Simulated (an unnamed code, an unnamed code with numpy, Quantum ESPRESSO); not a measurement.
# Quantum ESPRESSO and the unnamed code on the carriers of CeO2 (invented, started as CdI2), part 4 of 5

Wanted: the same band-edge quantities of CeO2 (invented, started as CdI2) from two programs at one cell.

Quantum ESPRESSO 7.5 and the unnamed code; DFT PBE, scalar-relativistic, plane waves, SSSP efficiency pseudopotentials (the session's first sound run).

So far. Step 4 (Effective masses, Quantum ESPRESSO): The refined gap is 2.297 eV, within a few meV of the value on the ground-state mesh. Spin–orbit coupling is left out, and with these heavy atoms it can move the edges and change the masses. Step 6 (Deformation potentials, Quantum ESPRESSO): One per cent more volume, by uniform scaling, moves the gap of 2.30 eV by -28 meV.

**8. Modes, infrared intensities and the static constant, Quantum ESPRESSO**

The dynamical matrix is diagonalised with the sum rule, and the modes' dipoles give the ionic part of the static constant.

dynmat.in

```
&input
   fildyn = 'g.dyn'
   asr = 'simple'
   fileig = 'dynmat.eig'
   lperm = .true.
/
```

The run is started by

```sh
> dynmat.x -in dynmat.in > dynmat.out
```

Numbers of over 12 decimals in the logs are rounded to 6 here.

Log:

```text
[banner, memory and clock lines left out]
Program DYNMAT v.7.5

     Reading Dynamical Matrix from file g.dyn
     ...Force constants read
     ...epsilon and Z* read
     A direction for q was not specified:TO-LO splitting will be absent

     Polarizability (A^3 units)
     multiply by 0.454037 for Clausius-Mossotti correction
        23.474785    0.000000    0.000000
         0.000000   23.474785    0.000000
         0.000000   -0.000000    6.029004

     IR activities are in (D/A)^2/amu units

# mode   [cm-1]    [THz]      IR
    1     -0.00   -0.0000    0.0000
    2      0.00    0.0000    0.0000
    3      0.00    0.0000    0.0000
    4    277.02    8.3049   36.9866
    5    277.02    8.3049   36.9866
    6    325.52    9.7588    0.0000
    7    325.52    9.7588    0.0000
    8    349.17   10.4678    2.9376
    9    424.02   12.7117    0.0000

Electronic dielectric permittivity tensor (relative, adimensional)
         5.795299    0.000000    0.000000
         0.000000    5.795299    0.000000
         0.000000   -0.000000    2.231572

 ... with zone-center polar mode contributions
        22.505172    0.000000    0.000000
         0.000000   22.505172   -0.000000
         0.000000   -0.000000    3.066934

0     0.159415  -0.000000   )
 (  0.000000   0.000000     0.000000   0.000000    -0.698064   0.000000   )
 ( -0.000000   0.000000    -0.000000   0.000000    -0.698064   0.000000   )
     freq (    9) =      12.711731 [THz] =     424.017698 [cm-1]
 (  0.000000   0.000000     0.000000   0.000000     0.000000   0.000000   )
 (  0.000000   0.000000     0.000000   0.000000    -0.707107   0.000000   )
 ( -0.000000   0.000000    -0.000000   0.000000     0.707107   0.000000   )
 **************************************************************************
```

Unit eigenvectors of the mass-weighted matrix after the sum rule; no LO-TO term. Modes at Γ, with each element's share of the kinetic energy:

```
mode  frequency (cm⁻¹)     symmetry  Ce %  O %
   1               0.0  A_2u L_2' I    81   19
   2               0.0   E_u L_3' I    81   19
   3               0.0   E_u L_3' I    81   19
   4             277.0   E_u L_3' I    19   81
   5             277.0   E_u L_3' I    19   81
   6             325.5    E_g L_3 R     0  100
   7             325.5    E_g L_3 R     0  100
   8             349.2  A_2u L_2' I    19   81
   9             424.0   A_1g L_1 R     0  100
```

Each mode apart, no LO-TO term. Infrared lines, with heights relative to the strongest:

```
position (cm⁻¹)  lines merged        label  IR intensity, relative
            277             2   E_u L_3' I                     100
            326             2    E_g L_3 R                     0.0
            349             1  A_2u L_2' I                     4.0
            424             1   A_1g L_1 R                     0.0
```

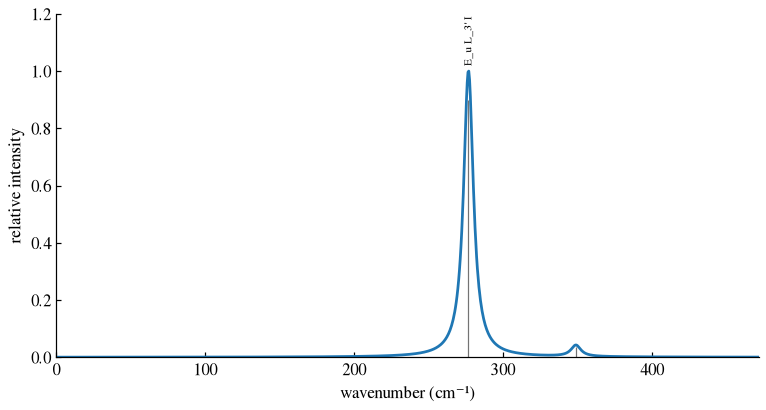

The infrared spectrum, broadened with Lorentzians of width 8 cm⁻¹; bars mark the lines.

ε₀ (ions relaxed, fixed cell):

```
22.51  0.00  0.00
 0.00 22.51  0.00
 0.00  0.00  3.07
```

**9. Bands over the whole zone, the unnamed code**

This step: DFT PBE, scalar-relativistic, plane waves, PAW; PAW set soft_1 (unnamed code).

input.yaml

```yaml
crystal:
  lattice:
    - [3.621493131, 3.0e-10, 0.0]
    - [-1.8107465657, 3.1363050509, 0.0]
    - [0.0, 0.0, 5.416138887]
  atoms:
    - { symbol: Ce, position: [0.0, 0.0, 0.0] }
    - { symbol: O, position: [0.3333333333, 0.6666666667, 0.1663840699] }
    - { symbol: O, position: [0.6666666667, 0.3333333333, 0.8336159301] }
kpoints:
  mp_grid: { grid: [9, 9, 6] }
  band_path:
    path:
      - [[0.0, 0.0, 0.0], [0.5, 0.0, 0.0], [0.33333333, 0.33333333, 0.0], [0.0, 0.0, 0.0], [0.0, 0.0, 0.5], [0.5, 0.0, 0.5], [0.33333333, 0.33333333, 0.5], [0.0, 0.0, 0.5]]
      - [[0.5, 0.0, 0.5], [0.5, 0.0, 0.0]]
      - [[0.33333333, 0.33333333, 0.5], [0.33333333, 0.33333333, 0.0]]
    npoints: 8
hamiltonian:
  xc: pbe
  pseudopotentials: { kind: paw, paw: { folder: soft_1 } }
scf:
  occupations: { method: gaussian, width: 0.01 }
  n_extra_bands: 9
output:
  eigenvalues: true
  boltztrap: { nscf_kmesh: [18, 18, 10] }
checkpoint:
  read: start.run
  write: ck
  compress: false
  write_wavefunctions: false
  write_every: 100000
```

The run is started by

```sh
> dft run input.yaml --threads 4 --pin off --max-ram 9216MiB --backend cpu --events-out ev --progress --plain --runs-dir out
```

Log:

```text
Warning: checkpoint.read: basis.xc_grid differs: saved 2, current 1 (points along each axis for each point of the dense box; where the key is left out runs that use forces, runs that use the stress, dielectric runs by a finite field, finite-displacement phonons, runs of phonons.displacement_patterns under a GGA or a meta-GGA, phonons by method: dfpt, dielectric runs by the response, runs on support functions, runs on [...]
[...]
--- Band table (eV; the first three rows and the last of 62) ---
  k-point 0: bands = [... 8 lower, 2.2323, 3.7007, 3.9728, 3.9728, 6.6351, 6.8182, 6.8182, 7.1491, ... 5 higher]
  k-point 1: bands = [... 8 lower, 2.2983, 3.6254, 3.9693, 3.9693, 6.6259, 6.8191, 6.8191, 7.1491, ... 5 higher]
  k-point 2: bands = [... 8 lower, 2.4579, 3.4477, 3.9621, 3.9621, 6.6089, 6.8209, 6.8209, 7.1491, ... 5 higher]
  k-point 61: bands = [... 8 lower, 3.3251, 3.7214, 3.7214, 4.0548, 6.8150, 6.8332, 6.8332, 6.9875, ... 5 higher]
[key lines of the parts left out:]
SCF converged after 2 iterations
Free energy (F): -7715.299768 eV
Fermi energy:    5.441120 eV
```

Elapsed: 3.3 s, on 4 threads; peak memory 0.44 GiB.

Numbers from this step:

* free energy: -7715.2998 eV
* energy per atom: -2571.7666 eV
* volume per atom: 20.51 Å³/atom
* gap on the ground-state mesh: 2.320 eV
* direct gap on the ground-state mesh: 2.479 eV

Electronic bands along the path, in eV, zero at the Fermi level of the run; v1 is the highest filled band, c1 the lowest empty one:

```
    point     v4     v3     v2     v1    c1    c2    c3    c4
        Γ  -3.21  -1.74  -1.47  -1.47  1.19  1.38  1.38  1.71
        M  -1.68  -1.53  -1.36  -1.29  1.30  1.32  1.42  1.43
        K  -2.00  -1.83  -1.83  -1.36  1.39  1.39  1.39  1.55
        Γ  -3.21  -1.74  -1.47  -1.47  1.19  1.38  1.38  1.71
        A  -2.88  -2.11  -1.48  -1.48  1.16  1.38  1.38  1.71
        L  -1.54  -1.42  -1.42  -1.27  1.30  1.32  1.41  1.43
        H  -2.12  -1.72  -1.72  -1.39  1.37  1.39  1.39  1.55
        A  -2.88  -2.11  -1.48  -1.48  1.16  1.38  1.38  1.71
jump to L  -1.54  -1.42  -1.42  -1.27  1.30  1.32  1.41  1.43
        M  -1.68  -1.53  -1.36  -1.29  1.30  1.32  1.42  1.43
jump to H  -2.12  -1.72  -1.72  -1.39  1.37  1.39  1.39  1.55
        K  -2.00  -1.83  -1.83  -1.36  1.39  1.39  1.39  1.55
```

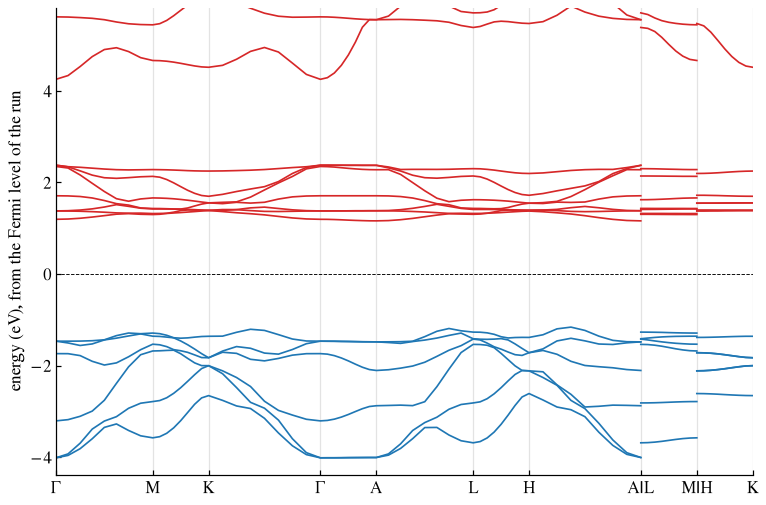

Electronic bands along the path; lines of filled and empty bands in two colours.

The path shows an indirect gap of 2.32 eV (valence top between H and A, conduction bottom at A). The least direct gap is 2.47 eV.

**10. Effective masses, the unnamed code**

input.yaml, the sections that differ from step 9:

```yaml
kpoints:
  mp_grid: { grid: [9, 9, 6] }
output:
  eigenvalues: true
  eigenstates:
    kpoints:
      - [0.0, 0.0, -0.5]
      - [0.004611028, -0.002305514, -0.5]
      - [0.0, 0.003993268, -0.5]
      - [0.0, 0.0, -0.493103958]
      - [0.003260489, 0.001193422, -0.5]
      - [0.003260489, -0.004453911, -0.5]
      - [0.003260489, -0.001630245, -0.495123762]
      - [0.003260489, -0.001630245, -0.504876238]
      [... 151 more points cut here ...]
# crystal, hamiltonian, scf, checkpoint: as in step 9
```

Log:

```text
[...]
Crystal: 3 atoms, lattice volume = 61.517 Å³
Basis set: ecut = 420 eV, 1183 PW (Γ)
Bands: 21, of which v1, the nominal top of the filled ones, is band 12 counted from 1 (11 counted from 0)
Symmetry: 12 space group operations
[...]
k-points: 62 of 486
[...]
--- Band table (eV; the first three rows and the last of 62) ---
  k-point 0: bands = [... 8 lower, 2.2323, 3.7007, 3.9728, 3.9728, 6.6351, 6.8182, 6.8182, 7.1491, ... 5 higher]
  k-point 1: bands = [... 8 lower, 2.2983, 3.6254, 3.9693, 3.9693, 6.6259, 6.8191, 6.8191, 7.1491, ... 5 higher]
  k-point 2: bands = [... 8 lower, 2.4579, 3.4477, 3.9621, 3.9621, 6.6089, 6.8209, 6.8209, 7.1491, ... 5 higher]
  k-point 61: bands = [... 8 lower, 3.3251, 3.7214, 3.7214, 4.0548, 6.8150, 6.8332, 6.8332, 6.9875, ... 5 higher]
[key lines of the parts left out:]
SCF converged after 2 iterations
Free energy (F): -7715.299768 eV
Fermi energy:    5.441120 eV
```

Elapsed: 1.9 s, on 4 threads; peak memory 0.37 GiB.

This step gave:

* gap: 2.319 eV
* least direct gap at the extrema: 2.474 eV

Principal masses from central differences at 0.008 and 0.03 1/Å; none where several bands meet, where no mass tensor could be fitted or where the gap at the point is too small for a parabola. Band extrema:

```
      band             point      k1      k2    k3  valleys in the zone  degeneracy  E - E_VBM (eV)  direct gap there (eV)  m1 (m_e)  m2 (m_e)  m3 (m_e)  DOS mass of one valley (m_e)  conductivity mass (m_e)  non-parabolicity (1/eV)
conduction                 A       0       0  -0.5                    1           1           2.319                  2.643      9.29      9.29        17                          11.4                       11                        -
conduction                 M       0    -0.5     0                    3           1           2.457                  2.589         -         -         -                             -                        -                        -
   valence  (0.22,0.22,-0.5)  0.2159  0.2159  -0.5                    6           1               0                  2.474      1.33      10.1      21.5                          6.62                     3.35                        -
```

Cartesian directions of the cell. Directional masses, by row:

```
      band             point  branch from the edge  offset from the edge (eV)  m along 100 (m_e)  m along 010 (m_e)  m along 001 (m_e)  m along 110 (m_e)  m along 101 (m_e)  m along 011 (m_e)  m along 111 (m_e)
conduction                 A                     1                          0                9.3                9.3                 17                9.3                 12                 12                 11
conduction                 M                     1                          0               3.26               9.65                  -               4.94               6.31               16.7               7.08
conduction                 M                     2                     0.0222               13.8               4.78                  -               6.94               25.5               9.18               10.2
   valence  (0.22,0.22,-0.5)                     1                          0               4.42               1.74               10.3               1.42               5.88               3.02               1.98
```

The refined gap is 2.319 eV, within a few meV of the value on the ground-state mesh. Spin–orbit coupling is left out, and with these heavy atoms it can move the edges and change the masses.

**11. Transport from the interpolated bands, the unnamed code**

This step: DFT PBE, scalar-relativistic, plane waves, PAW; PAW set soft_1 (unnamed code with numpy post-processing).

This step gave:

```yaml
hole_density_of_states_mass_at_300_k: 20.2 m_e, all valleys
electron_density_of_states_mass_at_300_k: 13.6 m_e, all valleys; rough where light
gap_used: 2.319 eV
```

Mean of the diagonal. Table of Seebeck coefficient by n-type doping:

```
n-type doping (cm^-3)  300 K (μV/K)  600 K (μV/K)  900 K (μV/K)
               1.0e17          -988         -1087         -1130
               1.0e18          -789          -888          -959
               3.0e18          -694          -794          -864
               1.0e19          -591          -690          -761
               3.0e19          -496          -595          -666
               1.0e20          -392          -492          -562
               3.0e20          -298          -398          -468
               1.0e21          -197          -296          -366
```

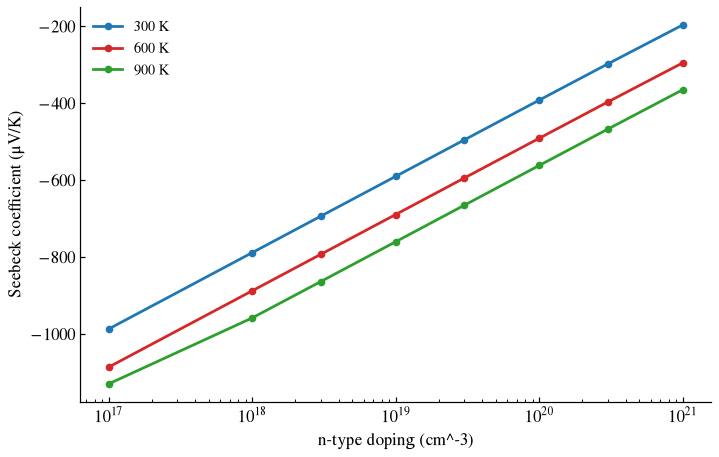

Seebeck coefficient, plotted against n-type doping.

Mean of the diagonal. Seebeck coefficient against p-type doping:

```
p-type doping (cm^-3)  300 K (μV/K)  600 K (μV/K)  900 K (μV/K)
               1.0e17          1046          1094          1126
               1.0e18           847           895           928
               3.0e18           752           801           833
               1.0e19           649           697           729
               3.0e19           554           602           635
               1.0e20           450           498           531
               3.0e20           356           404           436
               1.0e21           252           300           332
```

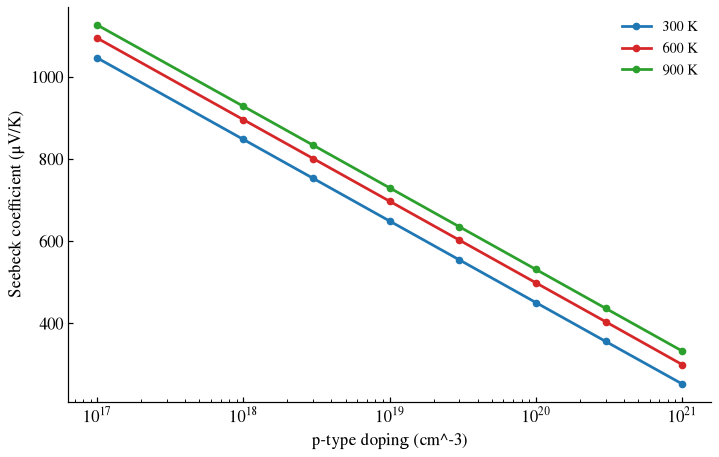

Seebeck coefficient, plotted against p-type doping.

Settings: bands on 18×18×10 points, 1869 star functions (5 a point), sums on 96×96×55; no shift of the gap.

The thermal density-of-states mass of electrons, 14 mₑ, differs from 11 mₑ from the curvature and the valley count: higher valleys or non-parabolic bands add states within kT.

**12. Deformation potentials, the unnamed code**

Numbers from this step:

```yaml
modulus_for_uniform_scaling_voigt: 66.5 GPa
conduction_volume_potential: -1.45 eV, from the electrostatic potential at the nuclei
valence_volume_potential: 1.41 eV, from the electrostatic potential at the nuclei
longitudinal_constants: 208.2, 208.2, 2.7 GPa, along x, y and z of the run's Cartesian frame, ions relaxed
effective_acoustic_potentials: 1.57, 1.75 eV, electrons and holes, as the scattering model takes them: the volume part, with a shear part where a uniaxial potential or b and d were obtained; below cubic symmetry the r.m.s. over the strain directions that were run, each counted once
bulk_modulus: 2.6 GPa
volume_deformation_potential_of_the_gap: -2.86 eV, dE_gap/dlnV
```

[end of part 4 of 5]

[Launcher and loader lines and one remark on files are left out of these logs.]

[Logs are printed without paths, hosts, clocks, repeated set-up lines and the standing remarks that a program may print on its own settings, such as how far it seeks lower states.]

[Hosts, paths, dates, database ids (printed as entryN), source tags and the programs' standing remarks are cut or masked in the printed files.]
